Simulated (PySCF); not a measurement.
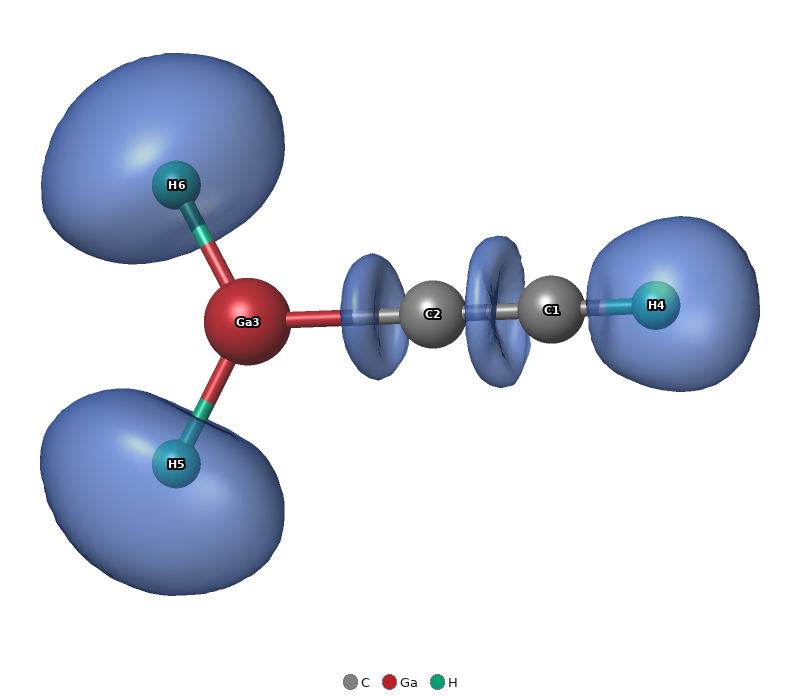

Figure 1: C2H3Ga. Isosurface of the electron localisation function at 0.85 (blue), seen at a tilt. Core shells and regions of very low density are left out.

Geometry: PBE0-D3(BJ)/def2-SVP.

The calculation used DFT single point, gas phase, functional PBE0 in PySCF.

| atom | x (Å) | y (Å) | z (Å) |
| --- | --- | --- | --- |
| C | -1.5754 | 0.2703 | 1.0284 |
| C | -0.5251 | 0.0970 | 0.4308 |
| Ga | 1.1144 | -0.1897 | -0.5191 |
| H | -2.4988 | 0.4252 | 1.5594 |
| H | 1.5910 | 0.9162 | -1.5149 |
| H | 1.9002 | -1.5144 | -0.2552 |

**What do the ELF domains correspond to?**

The ELF exceeds this value in one region between bonded C–C atoms (shared pairs), three regions around hydrogen nuclei and one lobe of the valence shell of C pointing towards Ga (polar bonds).

Values along some short contacts:
C–C (1.22 Å): the ELF peaks at about 0.85 between the atoms: a short, multiple covalent bond. C–Ga (1.92 Å): the ELF peaks at about 0.95 in the valence shell of C, 0.7 Å from its nucleus, and is about 0.45 at the midpoint.

Run time: the PySCF run behind this (6 atoms in its input) took 12 s of wall time on one thread of AMD EPYC, with a peak memory of 0.51 GiB. The host was shared with other jobs, which can slow a run.
